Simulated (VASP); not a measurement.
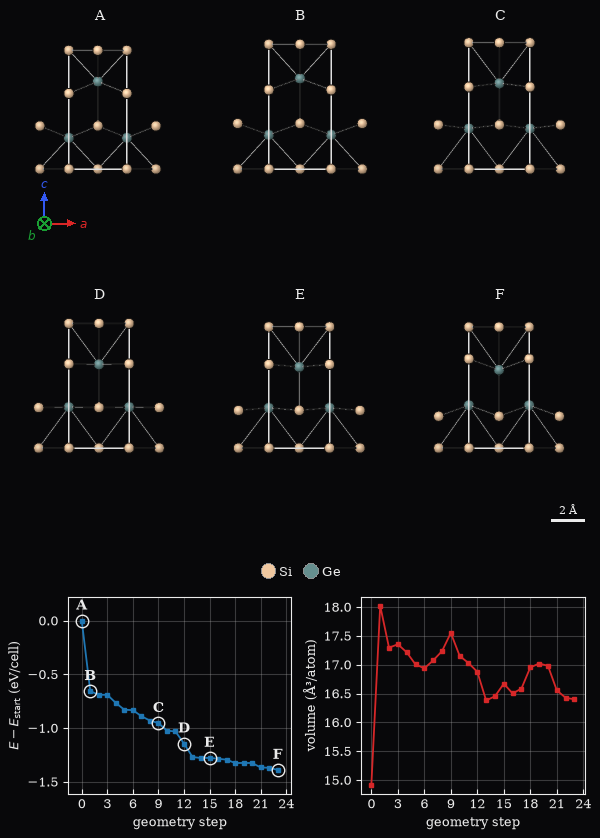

Frames of a relaxation of a crystal of Si2Ge (a generated structure, set up in P4/nmm), marked on the history of the run. A ball-and-stick model of the cell of the calculation, seen along the b axis.

The run lets cell and atoms move.

These are results of VASP, Kohn-Sham DFT of a periodic cell, PBE, VASP PAW PBE potentials, recommended, not measurements.

Input file:
```
  PREC = Normal
  ENCUT = 520
  EDIFF = 1E-4
  ISMEAR = 0
  SIGMA = 0.15
  LREAL = False
  LASPH = True
  NELM = 60
  ALGO = Fast
  ISIF = 3
  LWAVE = False
  LCHARG = False
  GGA = PE
  IBRION = 2
  NSW = 24
  EDIFFG = -0.08
```

Launched with:
```bash
cat potpaw_PBE.64/Si/POTCAR potpaw_PBE.64/Ge_d/POTCAR > POTCAR
mpirun -np 1 vasp_std > vasp.out
```

**Describe the path.**

The relaxation stopped without meeting its thresholds, so the last structure isn't shown to be converged. Over 23 geometry steps the energy falls by 1.390 eV per cell of the calculation. Largest force component: 1.6 eV/Å at the start, 0.32 eV/Å at the end. The pressure goes from 14.51 to 1.14 GPa. The largest moves relative to the cell, 0.74 Å, are those of Si atoms. By element the largest moves are Si 0.74 Å, Ge 0.67 Å. The volume changes by +9.9 %, with a = b 3.524 → 3.660 Å (+3.9 %), c 7.207 → 7.344 Å (+1.9 %). Among the contacts that change: Ge–Si 2.588 → 3.177 Å, Si–Si 3.154 → 2.659 Å, Ge–Si 2.696 → 2.818 Å, Si–Si 2.492 → 2.588 Å. Among the angles between lasting bonds that change: Si–Ge–Si 73.9° → 104.5°, Ge–Si–Ge 106.1° → 75.5°, Si–Ge–Si 147.7° → 151.1°. The space group stays P4/nmm (No. 129). From step 0 to 1: Ge atoms move most (0.08 Å), volume +20.8 %, energy −0.657 eV per cell of the calculation. From step 1 to 9: Ge atoms move most (0.36 Å), volume −2.6 %, energy −0.297 eV per cell of the calculation. From step 9 to 12: Si atoms move most (0.19 Å), volume −3.8 %, energy −0.190 eV per cell of the calculation. From step 12 to 15: Si atoms move most (0.10 Å), volume −1.2 %, energy −0.133 eV per cell of the calculation. From step 15 to 23: Si atoms move most (0.35 Å), volume −1.6 %, energy −0.112 eV per cell of the calculation.

| step | E − E(0), meV/atom | largest force component, eV/Å | pressure, GPa | volume, Å³/atom |
| --- | --- | --- | --- | --- |
| 0 | 0.00 | 1.6130 | 14.51 | 14.916 |
| 1 | -109.43 | 0.7153 | -4.60 | 18.022 |
| 2 | -115.07 | 0.8466 | -0.81 | 17.294 |
| 3 | -115.10 | 0.7686 | -1.86 | 17.354 |
| 4 | -127.64 | 0.6580 | -1.05 | 17.215 |
| 5 | -138.27 | 0.3366 | 0.37 | 17.005 |
| 6 | -138.84 | 0.4293 | 0.90 | 16.937 |
| 7 | -148.25 | 0.5241 | 0.12 | 17.073 |
| 8 | -155.04 | 0.6096 | -0.82 | 17.234 |
| 9 | -159.00 | 0.6500 | -1.21 | 17.551 |
| 10 | -170.63 | 0.4669 | 0.13 | 17.153 |
| 11 | -171.97 | 0.4407 | 0.25 | 17.028 |
| 12 | -190.69 | 0.3511 | 0.20 | 16.877 |
| 13 | -211.56 | 0.4039 | 1.00 | 16.379 |
| 14 | -213.16 | 0.3921 | 0.86 | 16.452 |
| 15 | -212.90 | 0.3100 | 0.42 | 16.670 |
| 16 | -214.28 | 0.2808 | 0.38 | 16.500 |
| 17 | -215.69 | 0.1976 | 0.90 | 16.586 |
| 18 | -220.92 | 0.2978 | -0.37 | 16.952 |
| 19 | -220.79 | 0.3079 | -2.27 | 17.020 |
| 20 | -220.89 | 0.3327 | -1.26 | 16.981 |
| 21 | -227.74 | 0.3327 | 0.53 | 16.556 |
| 22 | -228.36 | 0.3151 | 1.65 | 16.426 |
| 23 | -231.64 | 0.3177 | 1.14 | 16.399 |

Time and hardware: the PBE cell relaxation behind this (6 atoms in its input) lasted 2 min of wall time on one MPI rank of AMD EPYC 9R45 (Zen 5). The host was shared with other jobs.
